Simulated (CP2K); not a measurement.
Consider trans-1,2-dichloroethylene at its PBE geometry (Å).

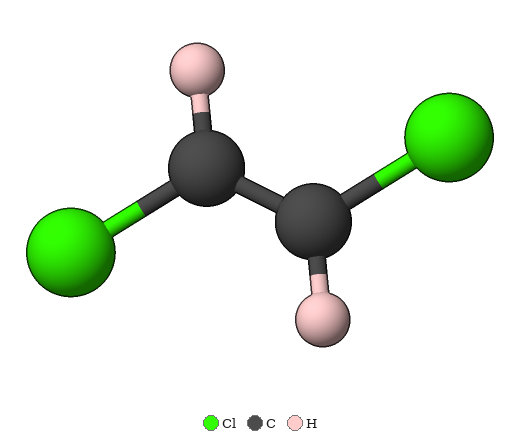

The molecule (chlorine green, carbon dark grey, hydrogen pink).

```xyz
6

Cl    2.1239    0.3699   -0.0020
C     0.5583   -0.3666    0.0009
C    -0.5583    0.3666   -0.0009
Cl   -2.1239   -0.3699    0.0020
H     0.5668   -1.4545    0.0040
H    -0.5668    1.4545   -0.0040
```

Method: CP2K XAS_TDP, all-electron GAPW, PBEh(45%), aug-pc-1, TDA, GW2X-corrected core level, ZORA, spin–orbit coupling.

**Question.** Predict the bright core excitations at the Cl L₂,₃ edge.

Leading lines: Cl1 203.09 eV. The leading line of an atom is its first one with 35 % of the strongest within 2.5 eV of its lowest line over the strength cut. Core ionisation energies at this level: Cl1 207.44/207.59/209.02 eV; the 2p½ level lies 1.50 eV above the 2p3/2 pair.

The first six lines of each atom with a strength over 0.0003:

```tsv
atom	energy (eV)	states	strength, one atom	above the computed threshold
Cl1 (bonded to C), 2 alike	203.09	2	0.0070	
	204.40	1	0.0003	
	204.59	2	0.0051	
	205.59	2	0.0006	
	205.71	1	0.0018	
	205.97	1	0.0003
```

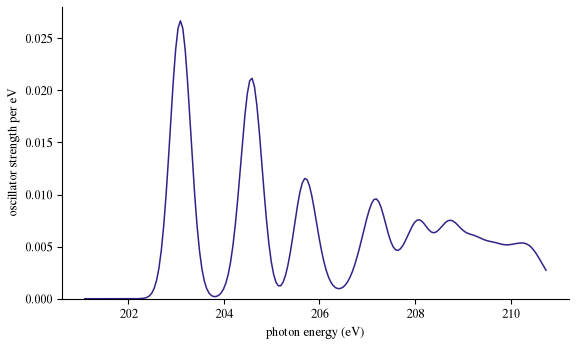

All atoms added, broadened by 0.5 eV.

Lines are vertical, at one geometry, with no vibrational structure. GW2X ionisation energies and lines can be off by 1 to 2 eV either way, and a good line position may hide errors that cancel. Rydberg lines, and the discretised continuum above threshold, depend on the basis and the box.

Cost of the run (CP2K, core-level spectrum, PBEh(45%), all-electron, C2H2Cl2, 6 atoms, basis aug-pc-1): 15 s of wall time on 2 threads of Arm Neoverse V2, shared host.

[Banner, clock and machine lines of the logs are left out without a mark of their own.]

[Logs are printed without paths, hosts, clocks, repeated set-up lines and the standing remarks that a program may print on its own settings, such as how far it seeks lower states.]

[Hosts, paths, dates, database ids (printed as entryN), source tags and the programs' standing remarks are cut or masked in the printed files.]
